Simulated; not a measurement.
# Layer-resolved density of states of Mg/Al(111)

The density of states of Mg/Al(111), projected onto the atoms of each layer (r²SCAN, 6 × 6 k-points in the plane). Symbols along the top name the layers, the dashed line is the Fermi level. The brightest or darkest 1 % of values share one colour.

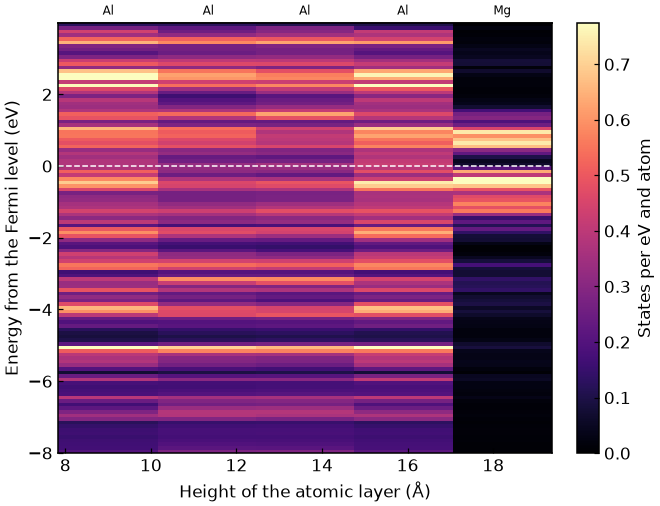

Within 1 eV of the Fermi level the Mg layer at 18.2 Å (one atom a cell, where full layers have four) has the most states, 0.51 per eV and atom, and the Al layer at 13.6 Å the fewest, 0.34. There is one Mg atom to 28.4 Å² of surface. Mg sits on the upper face alone, at bridge sites; whether it would rather sit elsewhere isn't told here. The lower face is bare.

Values given without a source come from calculations.

Measured cost: 9.8 min on 4 threads of Arm Neoverse N1, shared host (relaxation of atoms and DOS, r2SCAN, MgAl16, 17 atoms, k-mesh 6×6×1, cutoff 500 eV).
